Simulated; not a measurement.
## Run report: CH8GeS, molecular dynamics (part 1 of 3)

- system: CH8GeS
- method: RKS PBE/def2-mTZVP

It belongs to a series of runs on one base structure; here: dynamics from the highest image of the converged band. Figures and captions count atoms from 1; the log counts them from 0 in places.

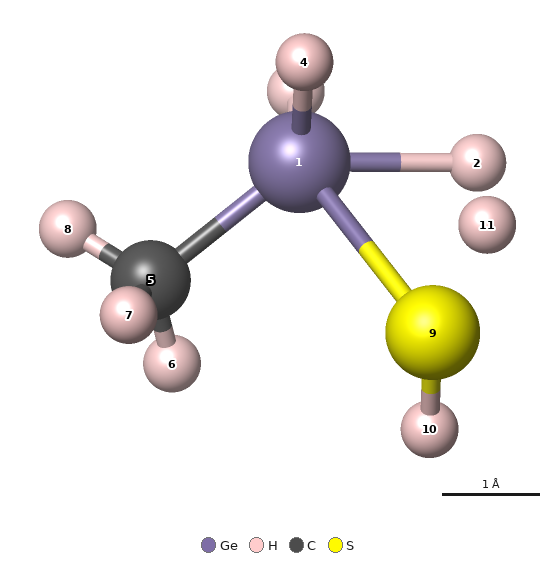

The starting structure (ball-and-stick view, seen at a tilt; atoms are numbered from 1 in the order of the input). Sticks mark near contacts.

Input
```yaml
crystal:
  periodic: [false, false, false]
  atoms:
    - { symbol: Ge, position_ang: [-0.22891, -0.154221, -0.021393] }
    - { symbol: H, position_ang: [-0.287562, 0.509684, 1.744731] }
    - { symbol: H, position_ang: [1.238828, -0.507241, 0.417713] }
    - { symbol: H, position_ang: [-0.252412, 1.21425, -0.735704] }
    - { symbol: C, position_ang: [-0.830729, -1.732349, -1.049632] }
    - { symbol: H, position_ang: [-1.065223, -2.561677, -0.369228] }
    - { symbol: H, position_ang: [-1.728684, -1.487165, -1.627704] }
    - { symbol: H, position_ang: [-0.012076, -2.05153, -1.712863] }
    - { symbol: S, position_ang: [-2.776545, 0.261708, 0.861615] }
    - { symbol: H, position_ang: [-2.878636, -0.948744, 1.485601] }
    - { symbol: H, position_ang: [-1.235154, 0.544184, 1.660862] }
basis:
  gaussian: { orbitals: def2-mTZVP }
hamiltonian:
  xc: pbe
md:
  timestep: 0.5
  n_steps: 200
  ensemble: nve
  temperature: 300.0
  initial_velocities: maxwell_boltzmann
  seed: 9860
```

Command:
```bash
dft run input.yaml --threads 2 --pin off --max-ram 3072MiB --backend cpu --events-out ev --progress --plain --runs-dir out
```

What the program printed
```
Engine: dft, aarch64-unknown-linux-gnu
Functional definition: PBE
  parameter kappa = 0.804
  parameter beta = 0.06672455060314922
  exchange = pbe_x(kappa = kappa, mu = beta*pi^2/3)
  correlation = pbe_c(beta = beta)
1105 factors; their error is unknown
mean field evaluation 1: about -68494.6399 eV, gradient 6.7e1 eV
mean field evaluation 2: about -68478.0122 eV, gradient 9.7e1 eV
mean field evaluation 4: about -68503.8224 eV, gradient 4.5e0 eV
mean field evaluation 8: about -68503.9028 eV, gradient 2.2e-1 eV
mean field evaluation 16: about -68503.8511 eV, gradient 4.3e-4 eV
mean field -68503.85111812 eV, -2517.4700950130 hartree, gradient 1.6e-5 eV, S^2 0.000000; 0 other end points of the search recorded, 0 dependent functions left out
the calculation of the forces begins
reference -68503.85115997 eV, -2517.4700965510 hartree; 31, 31 occupied and 70, 70 virtual orbitals, 1105 factors
md step     0: t =     0.00 fs  T =   300.0 K  F+E_penalty+E_count = -68503.85111812 eV  E_kin = 0.349002 eV  conserved = -68503.50211613 eV  (29 SCF iters)
these checks for a lower state are left out or cut short: starts, cluster_reference, orbital_swaps, neighbouring_geometries, increment
1105 factors; their error is unknown
mean field -68503.84931649 eV, -2517.4700288042 hartree, gradient 1.1e-5 eV, S^2 0.000000; 0 other end points of the search recorded, 0 dependent functions left out
the calculation of the forces begins
reference -68503.84935829 eV, -2517.4700303405 hartree; 31, 31 occupied and 70, 70 virtual orbitals, 1105 factors
md step     1: t =     0.50 fs  T =   298.5 K  F+E_penalty+E_count = -68503.84931649 eV  E_kin = 0.347241 eV  conserved = -68503.50207593 eV  (32 SCF iters)
[... from here on the SCF iterations and repeated set-up lines of each step are left out, up to the last step ...]
md step     2: t =     1.00 fs  T =   294.4 K  F+E_penalty+E_count = -68503.84446818 eV  E_kin = 0.342507 eV  conserved = -68503.50196141 eV  (32 SCF iters)
md step     3: t =     1.50 fs  T =   289.3 K  F+E_penalty+E_count = -68503.83839060 eV  E_kin = 0.336589 eV  conserved = -68503.50180166 eV  (32 SCF iters)
md step     4: t =     2.00 fs  T =   285.4 K  F+E_penalty+E_count = -68503.83361850 eV  E_kin = 0.331980 eV  conserved = -68503.50163824 eV  (31 SCF iters)
md step     5: t =     2.50 fs  T =   284.7 K  F+E_penalty+E_count = -68503.83275967 eV  E_kin = 0.331248 eV  conserved = -68503.50151128 eV  (32 SCF iters)
md step     6: t =     3.00 fs  T =   289.2 K  F+E_penalty+E_count = -68503.83787858 eV  E_kin = 0.336434 eV  conserved = -68503.50144458 eV  (32 SCF iters)
md step     7: t =     3.50 fs  T =   299.7 K  F+E_penalty+E_count = -68503.85013425 eV  E_kin = 0.348696 eV  conserved = -68503.50143791 eV  (32 SCF iters)
md step     8: t =     4.00 fs  T =   316.6 K  F+E_penalty+E_count = -68503.86978921 eV  E_kin = 0.368318 eV  conserved = -68503.50147120 eV  (32 SCF iters)
md step     9: t =     4.50 fs  T =   339.5 K  F+E_penalty+E_count = -68503.89652851 eV  E_kin = 0.395010 eV  conserved = -68503.50151883 eV  (32 SCF iters)
md step    10: t =     5.00 fs  T =   368.2 K  F+E_penalty+E_count = -68503.92987536 eV  E_kin = 0.428308 eV  conserved = -68503.50156714 eV  (32 SCF iters)
md step    11: t =     5.50 fs  T =   402.1 K  F+E_penalty+E_count = -68503.96944114 eV  E_kin = 0.467814 eV  conserved = -68503.50162738 eV  (32 SCF iters)
md step    12: t =     6.00 fs  T =   441.0 K  F+E_penalty+E_count = -68504.01481120 eV  E_kin = 0.513071 eV  conserved = -68503.50174016 eV  (30 SCF iters)
md step    13: t =     6.50 fs  T =   484.0 K  F+E_penalty+E_count = -68504.06500330 eV  E_kin = 0.563037 eV  conserved = -68503.50196664 eV  (30 SCF iters)
md step    14: t =     7.00 fs  T =   528.9 K  F+E_penalty+E_count = -68504.11762570 eV  E_kin = 0.615259 eV  conserved = -68503.50236624 eV  (30 SCF iters)
md step    15: t =     7.50 fs  T =   571.8 K  F+E_penalty+E_count = -68504.16809950 eV  E_kin = 0.665150 eV  conserved = -68503.50294975 eV  (30 SCF iters)
md step    16: t =     8.00 fs  T =   606.9 K  F+E_penalty+E_count = -68504.20962375 eV  E_kin = 0.706004 eV  conserved = -68503.50361940 eV  (29 SCF iters)
md step    17: t =     8.50 fs  T =   628.0 K  F+E_penalty+E_count = -68504.23472752 eV  E_kin = 0.730597 eV  conserved = -68503.50413100 eV  (30 SCF iters)
md step    18: t =     9.00 fs  T =   631.6 K  F+E_penalty+E_count = -68504.23885864 eV  E_kin = 0.734708 eV  conserved = -68503.50415054 eV  (30 SCF iters)
md step    19: t =     9.50 fs  T =   620.2 K  F+E_penalty+E_count = -68504.22500820 eV  E_kin = 0.721531 eV  conserved = -68503.50347703 eV  (28 SCF iters)
md step    20: t =    10.00 fs  T =   604.9 K  F+E_penalty+E_count = -68504.20606112 eV  E_kin = 0.703714 eV  conserved = -68503.50234669 eV  (29 SCF iters)
md step    21: t =    10.50 fs  T =   601.1 K  F+E_penalty+E_count = -68504.20078229 eV  E_kin = 0.699322 eV  conserved = -68503.50146050 eV  (30 SCF iters)
md step    22: t =    11.00 fs  T =   620.6 K  F+E_penalty+E_count = -68504.22348135 eV  E_kin = 0.722002 eV  conserved = -68503.50147946 eV  (30 SCF iters)
md step    23: t =    11.50 fs  T =   663.8 K  F+E_penalty+E_count = -68504.27463686 eV  E_kin = 0.772253 eV  conserved = -68503.50238436 eV  (30 SCF iters)
md step    24: t =    12.00 fs  T =   720.1 K  F+E_penalty+E_count = -68504.34121367 eV  E_kin = 0.837734 eV  conserved = -68503.50347931 eV  (30 SCF iters)
md step    25: t =    12.50 fs  T =   775.8 K  F+E_penalty+E_count = -68504.40656231 eV  E_kin = 0.902499 eV  conserved = -68503.50406376 eV  (30 SCF iters)
md step    26: t =    13.00 fs  T =   822.4 K  F+E_penalty+E_count = -68504.46069478 eV  E_kin = 0.956721 eV  conserved = -68503.50397354 eV  (30 SCF iters)
md step    27: t =    13.50 fs  T =   859.3 K  F+E_penalty+E_count = -68504.50318401 eV  E_kin = 0.999655 eV  conserved = -68503.50352870 eV  (30 SCF iters)
md step    28: t =    14.00 fs  T =   890.4 K  F+E_penalty+E_count = -68504.53901442 eV  E_kin = 1.035870 eV  conserved = -68503.50314483 eV  (29 SCF iters)
md step    29: t =    14.50 fs  T =   919.5 K  F+E_penalty+E_count = -68504.57270760 eV  E_kin = 1.069675 eV  conserved = -68503.50303283 eV  (29 SCF iters)
md step    30: t =    15.00 fs  T =   947.3 K  F+E_penalty+E_count = -68504.60513324 eV  E_kin = 1.101981 eV  conserved = -68503.50315179 eV  (29 SCF iters)
md step    31: t =    15.50 fs  T =   971.8 K  F+E_penalty+E_count = -68504.63391958 eV  E_kin = 1.130590 eV  conserved = -68503.50332913 eV  (30 SCF iters)
md step    32: t =    16.00 fs  T =   990.6 K  F+E_penalty+E_count = -68504.65586386 eV  E_kin = 1.152459 eV  conserved = -68503.50340451 eV  (29 SCF iters)
md step    33: t =    16.50 fs  T =  1002.3 K  F+E_penalty+E_count = -68504.66928175 eV  E_kin = 1.165976 eV  conserved = -68503.50330559 eV  (30 SCF iters)
md step    34: t =    17.00 fs  T =  1007.5 K  F+E_penalty+E_count = -68504.67512717 eV  E_kin = 1.172077 eV  conserved = -68503.50305063 eV  (30 SCF iters)
md step    35: t =    17.50 fs  T =  1009.2 K  F+E_penalty+E_count = -68504.67677029 eV  E_kin = 1.174056 eV  conserved = -68503.50271394 eV  (30 SCF iters)
md step    36: t =    18.00 fs  T =  1011.3 K  F+E_penalty+E_count = -68504.67890050 eV  E_kin = 1.176511 eV  conserved = -68503.50238937 eV  (29 SCF iters)
md step    37: t =    18.50 fs  T =  1017.7 K  F+E_penalty+E_count = -68504.68610165 eV  E_kin = 1.183937 eV  conserved = -68503.50216442 eV  (30 SCF iters)
md step    38: t =    19.00 fs  T =  1031.0 K  F+E_penalty+E_count = -68504.70150178 eV  E_kin = 1.199395 eV  conserved = -68503.50210684 eV  (30 SCF iters)
md step    39: t =    19.50 fs  T =  1051.7 K  F+E_penalty+E_count = -68504.72573453 eV  E_kin = 1.223480 eV  conserved = -68503.50225487 eV  (30 SCF iters)
md step    40: t =    20.00 fs  T =  1077.7 K  F+E_penalty+E_count = -68504.75637126 eV  E_kin = 1.253762 eV  conserved = -68503.50260885 eV  (29 SCF iters)
md step    41: t =    20.50 fs  T =  1104.4 K  F+E_penalty+E_count = -68504.78796797 eV  E_kin = 1.284849 eV  conserved = -68503.50311882 eV  (29 SCF iters)
md step    42: t =    21.00 fs  T =  1125.4 K  F+E_penalty+E_count = -68504.81292493 eV  E_kin = 1.309261 eV  conserved = -68503.50366415 eV  (29 SCF iters)
md step    43: t =    21.50 fs  T =  1134.1 K  F+E_penalty+E_count = -68504.82342140 eV  E_kin = 1.319380 eV  conserved = -68503.50404172 eV  (29 SCF iters)
md step    44: t =    22.00 fs  T =  1126.5 K  F+E_penalty+E_count = -68504.81453807 eV  E_kin = 1.310546 eV  conserved = -68503.50399206 eV  (29 SCF iters)
md step    45: t =    22.50 fs  T =  1104.3 K  F+E_penalty+E_count = -68504.78804524 eV  E_kin = 1.284730 eV  conserved = -68503.50331574 eV  (29 SCF iters)
md step    46: t =    23.00 fs  T =  1077.1 K  F+E_penalty+E_count = -68504.75507438 eV  E_kin = 1.253002 eV  conserved = -68503.50207270 eV  (28 SCF iters)
md step    47: t =    23.50 fs  T =  1060.8 K  F+E_penalty+E_count = -68504.73480934 eV  E_kin = 1.234076 eV  conserved = -68503.50073360 eV  (29 SCF iters)
md step    48: t =    24.00 fs  T =  1072.2 K  F+E_penalty+E_count = -68504.74730823 eV  E_kin = 1.247279 eV  conserved = -68503.50002967 eV  (29 SCF iters)
md step    49: t =    24.50 fs  T =  1119.6 K  F+E_penalty+E_count = -68504.80290239 eV  E_kin = 1.302446 eV  conserved = -68503.50045675 eV  (29 SCF iters)
md step    50: t =    25.00 fs  T =  1197.7 K  F+E_penalty+E_count = -68504.89516443 eV  E_kin = 1.393299 eV  conserved = -68503.50186589 eV  (29 SCF iters)
md step    51: t =    25.50 fs  T =  1288.9 K  F+E_penalty+E_count = -68505.00303697 eV  E_kin = 1.499440 eV  conserved = -68503.50359719 eV  (29 SCF iters)
md step    52: t =    26.00 fs  T =  1371.3 K  F+E_penalty+E_count = -68505.10031652 eV  E_kin = 1.595325 eV  conserved = -68503.50499141 eV  (29 SCF iters)
md step    53: t =    26.50 fs  T =  1426.7 K  F+E_penalty+E_count = -68505.16545047 eV  E_kin = 1.659714 eV  conserved = -68503.50573606 eV  (29 SCF iters)
md step    54: t =    27.00 fs  T =  1444.8 K  F+E_penalty+E_count = -68505.18658734 eV  E_kin = 1.680746 eV  conserved = -68503.50584182 eV  (29 SCF iters)
md step    55: t =    27.50 fs  T =  1423.9 K  F+E_penalty+E_count = -68505.16187349 eV  E_kin = 1.656427 eV  conserved = -68503.50544606 eV  (29 SCF iters)
md step    56: t =    28.00 fs  T =  1369.3 K  F+E_penalty+E_count = -68505.09761795 eV  E_kin = 1.592947 eV  conserved = -68503.50467097 eV  (29 SCF iters)
md step    57: t =    28.50 fs  T =  1291.8 K  F+E_penalty+E_count = -68505.00639688 eV  E_kin = 1.502793 eV  conserved = -68503.50360341 eV  (29 SCF iters)
md step    58: t =    29.00 fs  T =  1206.1 K  F+E_penalty+E_count = -68504.90548387 eV  E_kin = 1.403126 eV  conserved = -68503.50235754 eV  (29 SCF iters)
md step    59: t =    29.50 fs  T =  1129.2 K  F+E_penalty+E_count = -68504.81479779 eV  E_kin = 1.313655 eV  conserved = -68503.50114296 eV  (29 SCF iters)
md step    60: t =    30.00 fs  T =  1077.3 K  F+E_penalty+E_count = -68504.75349204 eV  E_kin = 1.253236 eV  conserved = -68503.50025579 eV  (28 SCF iters)
md step    61: t =    30.50 fs  T =  1062.0 K  F+E_penalty+E_count = -68504.73541375 eV  E_kin = 1.235453 eV  conserved = -68503.49996031 eV  (29 SCF iters)
md step    62: t =    31.00 fs  T =  1087.2 K  F+E_penalty+E_count = -68504.76517181 eV  E_kin = 1.264839 eV  conserved = -68503.50033257 eV  (29 SCF iters)
md step    63: t =    31.50 fs  T =  1148.3 K  F+E_penalty+E_count = -68504.83701577 eV  E_kin = 1.335812 eV  conserved = -68503.50120344 eV  (28 SCF iters)
md step    64: t =    32.00 fs  T =  1233.6 K  F+E_penalty+E_count = -68504.93731589 eV  E_kin = 1.435057 eV  conserved = -68503.50225909 eV  (29 SCF iters)
md step    65: t =    32.50 fs  T =  1328.9 K  F+E_penalty+E_count = -68505.04922451 eV  E_kin = 1.546010 eV  conserved = -68503.50321444 eV  (29 SCF iters)
md step    66: t =    33.00 fs  T =  1421.0 K  F+E_penalty+E_count = -68505.15704125 eV  E_kin = 1.653114 eV  conserved = -68503.50392681 eV  (29 SCF iters)
md step    67: t =    33.50 fs  T =  1499.3 K  F+E_penalty+E_count = -68505.24858170 eV  E_kin = 1.744183 eV  conserved = -68503.50439824 eV  (29 SCF iters)
md step    68: t =    34.00 fs  T =  1556.5 K  F+E_penalty+E_count = -68505.31542907 eV  E_kin = 1.810728 eV  conserved = -68503.50470063 eV  (29 SCF iters)
md step    69: t =    34.50 fs  T =  1587.9 K  F+E_penalty+E_count = -68505.35210112 eV  E_kin = 1.847219 eV  conserved = -68503.50488260 eV  (29 SCF iters)
md step    70: t =    35.00 fs  T =  1590.8 K  F+E_penalty+E_count = -68505.35548735 eV  E_kin = 1.850589 eV  conserved = -68503.50489876 eV  (29 SCF iters)
md step    71: t =    35.50 fs  T =  1565.3 K  F+E_penalty+E_count = -68505.32558312 eV  E_kin = 1.820987 eV  conserved = -68503.50459578 eV  (29 SCF iters)
md step    72: t =    36.00 fs  T =  1516.2 K  F+E_penalty+E_count = -68505.26765699 eV  E_kin = 1.763856 eV  conserved = -68503.50380113 eV  (29 SCF iters)
md step    73: t =    36.50 fs  T =  1454.4 K  F+E_penalty+E_count = -68505.19449053 eV  E_kin = 1.691970 eV  conserved = -68503.50252009 eV  (29 SCF iters)
md step    74: t =    37.00 fs  T =  1396.6 K  F+E_penalty+E_count = -68505.12584124 eV  E_kin = 1.624715 eV  conserved = -68503.50112637 eV  (29 SCF iters)
md step    75: t =    37.50 fs  T =  1360.2 K  F+E_penalty+E_count = -68505.08267059 eV  E_kin = 1.582398 eV  conserved = -68503.50027257 eV  (28 SCF iters)
md step    76: t =    38.00 fs  T =  1355.8 K  F+E_penalty+E_count = -68505.07770097 eV  E_kin = 1.577269 eV  conserved = -68503.50043237 eV  (28 SCF iters)
md step    77: t =    38.50 fs  T =  1381.6 K  F+E_penalty+E_count = -68505.10872702 eV  E_kin = 1.607249 eV  conserved = -68503.50147813 eV  (28 SCF iters)
md step    78: t =    39.00 fs  T =  1424.9 K  F+E_penalty+E_count = -68505.16041443 eV  E_kin = 1.657631 eV  conserved = -68503.50278331 eV  (27 SCF iters)
md step    79: t =    39.50 fs  T =  1469.4 K  F+E_penalty+E_count = -68505.21319223 eV  E_kin = 1.709459 eV  conserved = -68503.50373299 eV  (29 SCF iters)
md step    80: t =    40.00 fs  T =  1502.7 K  F+E_penalty+E_count = -68505.25224385 eV  E_kin = 1.748154 eV  conserved = -68503.50408986 eV  (29 SCF iters)
md step    81: t =    40.50 fs  T =  1519.2 K  F+E_penalty+E_count = -68505.27131599 eV  E_kin = 1.767343 eV  conserved = -68503.50397289 eV  (29 SCF iters)
md step    82: t =    41.00 fs  T =  1519.5 K  F+E_penalty+E_count = -68505.27133145 eV  E_kin = 1.767691 eV  conserved = -68503.50364047 eV  (29 SCF iters)
md step    83: t =    41.50 fs  T =  1507.2 K  F+E_penalty+E_count = -68505.25675132 eV  E_kin = 1.753438 eV  conserved = -68503.50331366 eV  (29 SCF iters)
md step    84: t =    42.00 fs  T =  1486.4 K  F+E_penalty+E_count = -68505.23229537 eV  E_kin = 1.729184 eV  conserved = -68503.50311129 eV  (29 SCF iters)
md step    85: t =    42.50 fs  T =  1459.6 K  F+E_penalty+E_count = -68505.20111038 eV  E_kin = 1.698056 eV  conserved = -68503.50305434 eV  (29 SCF iters)
md step    86: t =    43.00 fs  T =  1428.0 K  F+E_penalty+E_count = -68505.16439675 eV  E_kin = 1.661301 eV  conserved = -68503.50309555 eV  (29 SCF iters)
md step    87: t =    43.50 fs  T =  1391.6 K  F+E_penalty+E_count = -68505.12208677 eV  E_kin = 1.618938 eV  conserved = -68503.50314828 eV  (29 SCF iters)
md step    88: t =    44.00 fs  T =  1350.4 K  F+E_penalty+E_count = -68505.07413673 eV  E_kin = 1.571026 eV  conserved = -68503.50311060 eV  (29 SCF iters)
```

Run time: the PBE/def2-mTZVP dynamics run behind this (11 atoms in its input) took 5.9 min of wall time on 2 threads of Arm Neoverse V1, with a peak memory of 0.13 GiB. The host was shared with other jobs. The program was a development build.
